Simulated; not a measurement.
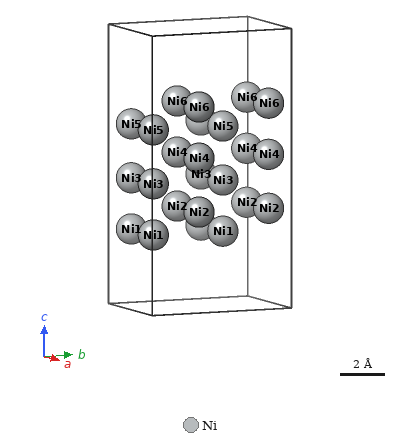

**Figure 1.** The structure (spheres-only view of the 2 × 2 repeat of the cell, with the vacuum cut short, seen slightly off an axis; atoms are numbered from 1 in the order of the input).

# Single-point calculation of Ni

- system: Ni (slab, 6 atoms in the cell)
- method: DFT, PBE, norm-conserving pseudopotentials, the program's default files, scalar-relativistic, spin-polarised

It belongs to a series of runs on one base structure; here: norm-conserving files. Figures and captions count atoms from 1; the log counts them from 0 in places.

## The input
```yaml
crystal:
  lattice:
    - [2.4880369585, 0.0, 0.0]
    - [0.0, 3.5186156104, 0.0]
    - [0.0, 0.0, 22.2201]
  atoms:
    - { symbol: Ni, position: [0.25, 0.25, 0.3647376638], spin: 1.0 }
    - { symbol: Ni, position: [0.75, 0.75, 0.4150258317], spin: 1.0 }
    - { symbol: Ni, position: [0.25, 0.25, 0.4719347671], spin: 1.0 }
    - { symbol: Ni, position: [0.75, 0.75, 0.5280652216], spin: 1.0 }
    - { symbol: Ni, position: [0.25, 0.25, 0.5849741631], spin: 1.0 }
    - { symbol: Ni, position: [0.75, 0.75, 0.6352623527], spin: 1.0 }
magnetization:
  spin_polarized: true
kpoints:
  mp_grid: { grid: [15, 10, 1] }
scf:
  occupations: { method: fermi_dirac, width: 0.05 }
hamiltonian:
  xc: pbe
  pseudopotentials: { kind: nc }
output:
  forces: true
  stress: true
  eigenvalues: true
efield:
  axis: 3
  amplitude: 0
  dipole_correction: true
```

Machine: 3 threads of Intel Xeon (Granite Rapids), 64 GiB of memory available, shared host.

Launched with:
```bash
dft run input.yaml --threads 3 --pin off --max-ram 9216MiB --backend cpu --events-out ev --progress --plain --runs-dir out
```

## The program's output
```
Engine: dft, x86_64-unknown-linux-gnu
Pseudopotentials: kind: nc
Pseudopotential: Ni, nc, valence charge 18, recommended cutoff 1400 eV (normal), Ni.nc.paw
Functional definition: PBE
  parameter kappa = 0.804
  parameter beta = 0.06672455060314922
  exchange = pbe_x(kappa = kappa, mu = beta*pi^2/3)
  correlation = pbe_c(beta = beta)
Crystal: 6 atoms, lattice volume = 194.525 Å³
Basis set: ecut = 1400 eV, 23209 PW (Γ), exchange–correlation on 64×90×576 points (8 copies of the dense FFT grid, shifted against one another)
Bands: 69, of which v1, the nominal top of the filled ones, is band 54 counted from 1 (53 counted from 0)
Symmetry: 4 space group operations
k-points: 48 of 150
Non-local potential: Ni, projectors of the file, l = 0: 2, l = 1: 2, l = 2: 2
Initial density: superposition of atomic densities (neutral atoms: chi_scale 0, normalization atom)
Starting moments: Σ|m| = 6 μB on 6 of 6 sites
Initial wavefunctions: pseudopotential atomic-orbital guess
Functional: x = pbe(κ = 0.804, μ = 0.2195149727645171), c = pbe(β = 0.06672455060314922)
SCF iter   1: F=—  HF=-27816.721358 eV  |F-HF|=—  |Δ(HF+E_count)|=         —  Δρ=5.75e-2 (↑2.76e-2 ↓5.75e-2)  dr2=2.37e1  dr2_m=1.88e0  M=4.033 μB ∫|m|=4.279 μB  β_m=0.30  ethr=3.10e-3  p=0.000 e·Å  D=1.32e-13 V/Å  ΔV_dip=-0.00 eV  dr2_dipole=1.12e-8  V_vac-E_F(+/−)=9.16/9.16 eV  ⟨swp⟩=10.2  Hψ=36190  notcnv=0  defer=142
efield: sawtooth ramp at fractional position 0.9500 (placed from the atoms, in the widest stretch of the axis that holds none; the zero of the levels goes with the place), width 0.1000; the density the first Hamiltonian is built on has a dipole p = 0.000 e·Å; the dipole correction subtracts the counter field D = 1.32e-13 V/Å, which shifts the + side's vacuum level by -0.00 eV against the − side's; the planar-averaged density in the ramp window peaks in size at 5.8e-8 e/Å³
preconditioner: auto → LDOS  [metal: Δε(μ)=0.005 eV  Ē_g=8.730 eV  σ=0.050 eV  W_gap=0.02  n_scr=42 (ndim 8)  ℏωp=20.6 eV  f_vac=0.596  D(μ)=13.81/eV (n_scr^D=158)]
spin=Collinear: LDOS preconditioning applied to the charge; magnetization (m = ρ↑ − ρ↓) channel mixes plain (no charge-response kernel on spin).
SCF iter   2: F=—  HF=-27815.660274 eV  |F-HF|=—  |Δ(HF+E_count)|=    1.06e0  Δρ=4.27e-2 (↑1.98e-2 ↓4.27e-2)  dr2=1.57e1  dr2_m=9.08e-1  M=4.102 μB ∫|m|=4.405 μB  β_m=0.30  ethr=3.10e-3  p=-0.000 e·Å  D=-1.74e-6 V/Å  ΔV_dip=0.00 eV  dr2_dipole=3.43e-9  V_vac-E_F(+/−)=7.72/7.72 eV  ⟨swp⟩=2.0  Hψ=8078  notcnv=0  defer=570  κ⁻¹=1.0e0(r=1)
SCF iter   3: F=—  HF=-27815.042458 eV  |F-HF|=—  |Δ(HF+E_count)|=   6.18e-1  Δρ=2.69e-2 (↑2.36e-2 ↓2.69e-2)  dr2=6.93e0  dr2_m=3.69e-1  M=4.610 μB ∫|m|=4.970 μB  β_m=0.30  ethr=3.10e-3  p=-0.000 e·Å  D=-2.40e-6 V/Å  ΔV_dip=0.00 eV  dr2_dipole=3.09e-9  V_vac-E_F(+/−)=2.46/2.46 eV  ⟨swp⟩=4.7  Hψ=15227  notcnv=0  defer=538  κ⁻¹=1.7e-3(r=2)
SCF iter   4: F=—  HF=-27814.675624 eV  |F-HF|=—  |Δ(HF+E_count)|=   3.67e-1  Δρ=1.75e-2 (↑9.64e-3 ↓1.75e-2)  dr2=2.31e0  dr2_m=1.95e-1  M=4.179 μB ∫|m|=4.613 μB  β_m=0.30  ethr=3.10e-3  p=-0.000 e·Å  D=-1.36e-7 V/Å  ΔV_dip=0.00 eV  dr2_dipole=1.34e-9  V_vac-E_F(+/−)=5.68/5.68 eV  ⟨swp⟩=3.4  Hψ=13436  notcnv=0  defer=511  κ⁻¹=3.9e-4(r=3)
SCF iter   5: F=—  HF=-27814.558459 eV  |F-HF|=—  |Δ(HF+E_count)|=   1.17e-1  Δρ=9.30e-3 (↑7.14e-3 ↓9.30e-3)  dr2=4.30e-1  dr2_m=8.48e-2  M=4.194 μB ∫|m|=4.675 μB  β_m=1.00  ethr=2.14e-3  p=-0.000 e·Å  D=-2.96e-6 V/Å  ΔV_dip=0.00 eV  dr2_dipole=5.44e-10  V_vac-E_F(+/−)=4.99/4.99 eV  ⟨swp⟩=2.0  Hψ=6700  notcnv=0  defer=505  κ⁻¹=5.4e-5(r=4)
SCF iter   6: F=—  HF=-27814.558135 eV  |F-HF|=—  |Δ(HF+E_count)|=   3.24e-4  Δρ=4.72e-3 (↑3.21e-3 ↓4.72e-3)  dr2=3.96e-2  dr2_m=1.72e-2  M=4.160 μB ∫|m|=4.754 μB  β_m=0.30  ethr=3.98e-4  p=-0.000 e·Å  D=-5.86e-6 V/Å  ΔV_dip=0.00 eV  dr2_dipole=3.55e-11  V_vac-E_F(+/−)=4.64/4.64 eV  ⟨swp⟩=2.8  Hψ=8830  notcnv=0  defer=508  κ⁻¹=1.5e-5(r=5)
SCF iter   7: F=—  HF=-27814.559863 eV  |F-HF|=—  |Δ(HF+E_count)|=   1.73e-3  Δρ=5.01e-3 (↑2.80e-3 ↓5.01e-3)  dr2=3.62e-2  dr2_m=1.58e-2  M=4.160 μB ∫|m|=4.767 μB  β_m=1.20  ethr=3.67e-5  p=-0.000 e·Å  D=-5.99e-6 V/Å  ΔV_dip=0.00 eV  dr2_dipole=1.33e-10  V_vac-E_F(+/−)=4.64/4.64 eV  ⟨swp⟩=1.7  Hψ=7381  notcnv=0  defer=508
Mixer restart at iter 7: flushing history
spin-set hold released at iteration 7 (site moments contracting): the magnetisation degrees of freedom join the quasi-Newton model from the next iteration; the mixer history was flushed
SCF iter   8: F=—  HF=-27814.564262 eV  |F-HF|=—  |Δ(HF+E_count)|=   4.40e-3  Δρ=5.52e-3 (↑2.25e-3 ↓5.52e-3)  dr2=9.57e-2  dr2_m=8.86e-3  M=4.164 μB ∫|m|=4.806 μB  β_m=0.65  ethr=3.35e-5  p=-0.000 e·Å  D=-4.54e-6 V/Å  ΔV_dip=0.00 eV  dr2_dipole=4.66e-9  V_vac-E_F(+/−)=4.58/4.58 eV  ⟨swp⟩=1.8  Hψ=6618  notcnv=0  defer=508
density mixer auto → msr1: a metal under ldos (density of states about μ 3.38 of a free-electron gas's, 42 screened modes)
SCF iter   9: F=—  HF=-27814.561984 eV  |F-HF|=—  |Δ(HF+E_count)|=   2.28e-3  Δρ=3.10e-3 (↑1.38e-3 ↓3.10e-3)  dr2=4.12e-2  dr2_m=3.48e-3  M=4.170 μB ∫|m|=4.817 μB  β_m=0.82  ethr=3.35e-5  p=-0.000 e·Å  D=-2.65e-6 V/Å  ΔV_dip=0.00 eV  dr2_dipole=2.10e-9  V_vac-E_F(+/−)=4.50/4.50 eV  ⟨swp⟩=2.0  Hψ=6759  notcnv=0  defer=504
SCF iter  10: F=—  HF=-27814.561614 eV  |F-HF|=—  |Δ(HF+E_count)|=   3.70e-4  Δρ=1.04e-3 (↑4.95e-4 ↓1.04e-3)  dr2=1.62e-3  dr2_m=9.07e-4  M=4.179 μB ∫|m|=4.835 μB  β_m=0.91  ethr=3.35e-5  p=-0.000 e·Å  D=-3.07e-7 V/Å  ΔV_dip=0.00 eV  dr2_dipole=2.02e-10  V_vac-E_F(+/−)=4.43/4.43 eV  ⟨swp⟩=1.8  Hψ=6640  notcnv=0  defer=503
SCF iter  11: F=—  HF=-27814.561938 eV  |F-HF|=—  |Δ(HF+E_count)|=   3.24e-4  Δρ=7.07e-4 (↑1.94e-4 ↓7.07e-4)  dr2=1.17e-3  dr2_m=2.17e-4  M=4.181 μB ∫|m|=4.850 μB  β_m=0.96  ethr=1.50e-6  p=-0.000 e·Å  D=-2.28e-7 V/Å  ΔV_dip=0.00 eV  dr2_dipole=1.01e-9  V_vac-E_F(+/−)=4.43/4.43 eV  ⟨swp⟩=2.1  Hψ=9187  notcnv=0  defer=502
SCF iter  12: F=—  HF=-27814.561913 eV  |F-HF|=—  |Δ(HF+E_count)|=   2.52e-5  Δρ=2.98e-4 (↑2.98e-4 ↓1.97e-4)  dr2=2.63e-4  dr2_m=5.27e-5  M=4.183 μB ∫|m|=4.861 μB  β_m=0.98  ethr=1.08e-6  p=0.000 e·Å  D=2.84e-8 V/Å  ΔV_dip=-0.00 eV  dr2_dipole=2.16e-10  V_vac-E_F(+/−)=4.43/4.43 eV  ⟨swp⟩=1.7  Hψ=7299  notcnv=0  defer=498
SCF iter  13: F=—  HF=-27814.561910 eV  |F-HF|=—  |Δ(HF+E_count)|=   2.81e-6  Δρ=1.77e-4 (↑1.25e-4 ↓1.77e-4)  dr2=2.75e-5  dr2_m=2.37e-5  M=4.184 μB ∫|m|=4.860 μB  β_m=0.99  ethr=2.43e-7  p=0.000 e·Å  D=1.74e-7 V/Å  ΔV_dip=-0.00 eV  dr2_dipole=3.99e-10  V_vac-E_F(+/−)=4.42/4.42 eV  ⟨swp⟩=1.8  Hψ=7185  notcnv=0  defer=498
SCF iter  14: F=—  HF=-27814.562132 eV  |F-HF|=—  |Δ(HF+E_count)|=   2.22e-4  Δρ=9.98e-5 (↑2.04e-5 ↓9.98e-5)  dr2=1.21e-5  dr2_m=4.78e-6  M=4.184 μB ∫|m|=4.860 μB  β_m=0.99  ethr=2.55e-8  p=-0.000 e·Å  D=-4.43e-8 V/Å  ΔV_dip=0.00 eV  dr2_dipole=1.58e-9  V_vac-E_F(+/−)=4.42/4.42 eV  ⟨swp⟩=2.1  Hψ=10565  notcnv=0  defer=501
SCF iter  15: F=—  HF=-27814.562133 eV  |F-HF|=—  |Δ(HF+E_count)|=   8.18e-7  Δρ=4.91e-5 (↑7.49e-6 ↓4.91e-5)  dr2=7.39e-6  dr2_m=9.91e-7  M=4.184 μB ∫|m|=4.860 μB  β_m=1.00  ethr=1.12e-8  p=-0.000 e·Å  D=-5.41e-8 V/Å  ΔV_dip=0.00 eV  dr2_dipole=1.84e-10  V_vac-E_F(+/−)=4.42/4.42 eV  ⟨swp⟩=1.8  Hψ=7160  notcnv=0  defer=501
SCF iter  16: F=—  HF=-27814.562133 eV  |F-HF|=—  |Δ(HF+E_count)|=   9.68e-9  Δρ=1.53e-5 (↑3.69e-6 ↓1.53e-5)  dr2=5.56e-7  dr2_m=9.58e-8  M=4.184 μB ∫|m|=4.860 μB  β_m=1.00  ethr=6.84e-9  p=-0.000 e·Å  D=-1.45e-7 V/Å  ΔV_dip=0.00 eV  dr2_dipole=6.53e-10  V_vac-E_F(+/−)=4.42/4.42 eV  ⟨swp⟩=1.1  Hψ=6158  notcnv=0  defer=501
iter 17 met the thresholds in force, and the SCF goes on: an eigenvalue changes by 2.78 meV, over its tolerance of 0.50 meV (output.eigenvalues, Limitations)
SCF iter  17: F=-27814.562133 eV  HF=-27814.562133 eV  |F-HF|=9.28e-9  |Δ(HF+E_count)|=   7.38e-8  Δρ=2.14e-6 (↑1.59e-6 ↓2.14e-6)  dr2=1.35e-8  dr2_m=4.09e-9  M=4.184 μB ∫|m|=4.860 μB  β_m=1.00  ethr=9.26e-11  p=-0.000 e·Å  D=-4.22e-8 V/Å  ΔV_dip=0.00 eV  dr2_dipole=1.34e-9  V_vac-E_F(+/−)=4.42/4.42 eV  ⟨swp⟩=14.8  Hψ=38138  notcnv=0
iter 18 met the thresholds in force, and the SCF goes on: an eigenvalue changes by 1.36 meV, over its tolerance of 0.50 meV (output.eigenvalues, Limitations)
SCF iter  18: F=-27814.562133 eV  HF=-27814.562133 eV  |F-HF|=1.55e-9  |Δ(HF+E_count)|=   3.40e-9  Δρ=7.72e-7 (↑3.48e-7 ↓7.72e-7)  dr2=1.92e-9  dr2_m=2.63e-10  M=4.184 μB ∫|m|=4.860 μB  β_m=1.00  ethr=1.25e-11  p=0.000 e·Å  D=7.56e-8 V/Å  ΔV_dip=-0.00 eV  dr2_dipole=3.42e-10  V_vac-E_F(+/−)=4.42/4.42 eV  ⟨swp⟩=4.3  Hψ=22084  notcnv=0
Mixer restart at iter 18: flushing history
SCF iter  19: F=-27814.562078 eV  HF=-27814.562133 eV  |F-HF|=5.51e-5  |Δ(HF+E_count)|=   3.00e-7  Δρ=6.05e-5 (↑5.39e-6 ↓6.05e-5)  dr2=4.17e-5  dr2_m=1.38e-6  M=4.184 μB ∫|m|=4.860 μB  β_m=1.00  ethr=1.77e-12  p=0.000 e·Å  D=2.53e-5 V/Å  ΔV_dip=-0.00 eV  dr2_dipole=1.40e-5  V_vac-E_F(+/−)=4.42/4.42 eV  ⟨swp⟩=3.1  Hψ=13966  notcnv=0  κ⁻¹=1.0e0(r=1)
SCF iter  20: F=-27814.562132 eV  HF=-27814.562133 eV  |F-HF|=1.13e-6  |Δ(HF+E_count)|=   2.80e-7  Δρ=1.38e-5 (↑2.09e-6 ↓1.38e-5)  dr2=1.10e-6  dr2_m=6.22e-8  M=4.184 μB ∫|m|=4.860 μB  β_m=1.00  ethr=1.77e-12  p=-0.000 e·Å  D=-1.61e-6 V/Å  ΔV_dip=0.00 eV  dr2_dipole=5.12e-8  V_vac-E_F(+/−)=4.42/4.42 eV  ⟨swp⟩=3.2  Hψ=13693  notcnv=0  κ⁻¹=4.8e-3(r=2)
SCF iter  21: F=-27814.562133 eV  HF=-27814.562133 eV  |F-HF|=1.07e-7  |Δ(HF+E_count)|=   1.87e-8  Δρ=2.99e-6 (↑3.25e-7 ↓2.99e-6)  dr2=8.08e-8  dr2_m=3.43e-9  M=4.184 μB ∫|m|=4.860 μB  ethr=1.77e-12  p=0.000 e·Å  D=8.76e-7 V/Å  ΔV_dip=-0.00 eV  dr2_dipole=2.73e-8  V_vac-E_F(+/−)=4.42/4.42 eV  ⟨swp⟩=3.5  Hψ=23222  notcnv=0
SCF 1 converged in 21 iterations: F = -27814.562133 eV  dr2 = 8.08e-8
SCF converged after 21 iterations
an eigenvalue changed by more than its tolerance at an iteration that met the thresholds in force, so the SCF went on 2 times, its first undamped step at iteration 18: the last check found none over its tolerance
Magnetization: 4.1836 μB (56.0918 up, 51.9082 down)
Absolute magnetization: 4.8604 μB (∫|ρ↑−ρ↓|)
Spin contamination: 0.0687 ħ² per cell (⟨S²⟩ above its minimum at these occupations)
Per-site moments (μB) at R_I (Å): [(0.8181715359107306, 0.9825462714524862), (0.7092530148459932, 1.001223993434591), (0.7024430258328459, 0.9825462714524862), (0.7024449132089846, 0.9825465262614824), (0.7092334103939087, 1.001224085000602), (0.8181245376604369, 0.9825465262614824)]
Free energy (F): -27814.562133 eV
Harris-Foulkes:  -27814.562133 eV  (|F-HF|=1.07e-7)
Internal energy: -27814.474899 eV  (E = F + TS)
E sigma→0 (E₀):  -27814.518516 eV
Entropy (-TS):   -0.087234 eV (-14.539 meV/atom)
Fermi energy:    3.259034 eV
Dipole field:    D = -0.000224 V/Å  (p = -0.000241 e·Å, saw-weighted, corrected)
Work function:   Φ+ = 4.4248 eV   Φ− = 4.4199 eV
Levels:          The Fermi level and band energies are counted from a zero that moves with the ramp; work functions are not
--- Per-component energies (eV) ---
  E_band       = -3307.126816
  E_kinetic    = 13706.749399
  E_local      = -224204.324603  (includes V_loc(G=0)·N_el)
  E_nonlocal   = -6008.541255
  E_hartree    = 108448.053693
  E_xc         = -3561.658036
  E_vxc        = -3697.131137  (∫ρ·V_xc dr)
  E_efield     = 0.000000  (sawtooth field / dipole correction)
  E_vefield    = 0.000000  (∫n·V_field dr)
  E_ewald      = 83805.245903
  E_smearing   = -0.087234  (= −TS)
  E_closure    = 0.000000  (closes the sum)
  Σ components = -27814.562133   (vs F -27814.562133, Δ=0.00e0)
--- Forces (eV/Å), atoms counted from 1 ---
  atom   1  Ni     0.00000000    -0.00000000    -0.00934952
  atom   2  Ni     0.00000000     0.00000000     0.00103048
  atom   3  Ni     0.00000000     0.00000000     0.01118561
  atom   4  Ni     0.00000000    -0.00000000    -0.01115679
  atom   5  Ni     0.00000000    -0.00000000    -0.00100171
  atom   6  Ni     0.00000000     0.00000000     0.00940784
  max |Σ_I F_I| component: 1.16e-4 eV/Å
--- Stress (GPa, compression-positive) ---
       -1.462260       0.000000      -0.000000
        0.000000      -0.937427      -0.000000
       -0.000000      -0.000000       0.031896
  P = ⅓ Tr σ = -0.7893 GPa (-7.893 kbar)
--- Band table (eV; the first three rows and the last of 96) ---
  k-point 0 ↑: bands = ["-100.4438", "-100.4290", "-100.4155", "-100.4083", "-100.1522", "-100.1522", "-60.9437", "-60.9314", "-60.9159", "-60.9135", "-60.8159", "-60.8103", "-60.8047", "-60.7642", "-60.7529", "-60.7494", "-60.7318", "-60.7145", "-60.6295", "-60.6294", "-60.5325", "-60.5325", "-60.4938", "-60.4923", "-5.3541", "-3.8213", "-1.7670", "-1.2684", "-0.9266", "-0.7595", "-0.3695", "-0.1893", "0.2523", "0.2712", "0.2809", "0.6765", "0.7570", "0.8031", "0.8585", "0.9105", "1.0439", "1.0588", "1.5262", "1.5698", "1.5789", "1.5890", "1.8416", "1.8431", "1.8472", "1.9160", "2.1587", "2.2897", "2.3026", "2.3850", "2.5323", "2.5633", "2.6834", "3.4423", "5.6021", "6.5688", "7.3389", "7.6253", "8.8703", "8.8753", "8.9855", "11.0934", "11.4099", "11.9876", "12.5845"]
  k-point 1 ↑: bands = ["-100.4429", "-100.4286", "-100.4158", "-100.4091", "-100.1523", "-100.1523", "-60.9510", "-60.9306", "-60.9189", "-60.9041", "-60.8123", "-60.8091", "-60.8040", "-60.7698", "-60.7534", "-60.7491", "-60.7303", "-60.7158", "-60.6299", "-60.6299", "-60.5329", "-60.5328", "-60.4932", "-60.4918", "-5.2271", "-3.7121", "-1.7330", "-1.2541", "-0.8983", "-0.7707", "-0.4894", "-0.1627", "0.2911", "0.3322", "0.3788", "0.6709", "0.7865", "0.8286", "0.8386", "1.0065", "1.0142", "1.0516", "1.3436", "1.4653", "1.5590", "1.8199", "1.8279", "1.8314", "1.8740", "1.8810", "2.1848", "2.2833", "2.3272", "2.3624", "2.4938", "2.6071", "2.6566", "3.4717", "5.6447", "5.8585", "7.4303", "7.7251", "7.9615", "8.9892", "9.0139", "10.5279", "11.5410", "11.5558", "13.4582"]
  k-point 2 ↑: bands = ["-100.4403", "-100.4275", "-100.4166", "-100.4116", "-100.1525", "-100.1525", "-60.9619", "-60.9377", "-60.9152", "-60.8879", "-60.8059", "-60.8052", "-60.8020", "-60.7818", "-60.7541", "-60.7483", "-60.7295", "-60.7195", "-60.6311", "-60.6310", "-60.5338", "-60.5335", "-60.4917", "-60.4908", "-4.8521", "-3.3956", "-1.6539", "-1.2442", "-0.8657", "-0.8155", "-0.6446", "-0.0717", "0.4008", "0.4543", "0.4890", "0.5610", "0.8729", "0.9028", "0.9549", "0.9934", "1.1362", "1.1394", "1.1438", "1.3395", "1.4425", "1.7445", "1.7665", "1.9210", "1.9365", "2.0772", "2.1318", "2.1650", "2.3765", "2.4394", "2.4675", "2.6031", "2.6377", "3.5774", "4.4879", "5.6761", "6.4019", "7.5317", "8.0848", "8.5242", "9.2962", "9.8500", "11.5781", "11.8264", "12.0878"]
  k-point 47 ↓: bands = ["-99.6002", "-99.6002", "-99.5902", "-99.5902", "-99.2203", "-99.2203", "-60.0705", "-60.0705", "-60.0382", "-60.0382", "-59.9999", "-59.9999", "-59.9675", "-59.9675", "-59.9101", "-59.9101", "-59.8995", "-59.8995", "-59.7039", "-59.7039", "-59.5654", "-59.5654", "-59.5276", "-59.5276", "-0.8877", "-0.8877", "-0.0409", "-0.0409", "0.0713", "0.0713", "0.7989", "0.7989", "0.8681", "0.8681", "0.9656", "0.9656", "1.4007", "1.4007", "1.6067", "1.6067", "1.6864", "1.6864", "2.2771", "2.2771", "2.7262", "2.7263", "2.8400", "2.8400", "3.3820", "3.3821", "3.4418", "3.4419", "3.5999", "3.5999", "4.1471", "4.1471", "6.3549", "6.3549", "8.9914", "8.9914", "9.5546", "9.5546", "10.1108", "10.1108", "11.3701", "11.3701", "11.5098", "11.5098", "13.2458"]
```

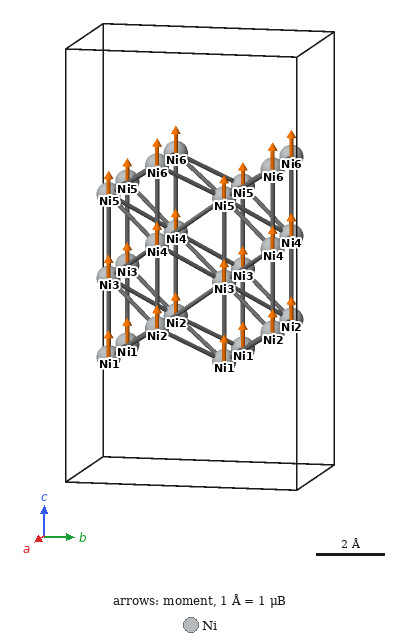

**Figure 2.** Magnetic moments of the sites as orange arrows (ball-and-stick view of the 2 × 2 repeat of the cell, with the vacuum cut short, seen slightly off an axis; atoms are numbered from 1 in the order of the input); small moments hardly show. The run is collinear, so the axis drawn is arbitrary. Site moments: Ni1, Ni6 (0.82 μB); Ni2, Ni5 (0.71 μB); Ni3, Ni4 (0.70 μB). They are counted near the atoms and needn't add up to the moment of the cell.

## Key numbers

- outcome: converged
- electrons treated: 108
- free energy: −27814.5621 eV
- Fermi energy: 3.259 eV
- net moment of the cell: 4.18 μB
- integrated absolute moment: 4.86 μB
- largest force (length of the vector): 0.011 eV/Å
- wall time: 4.5 min (CPU time 10 min)
- peak memory: 4.1 GiB
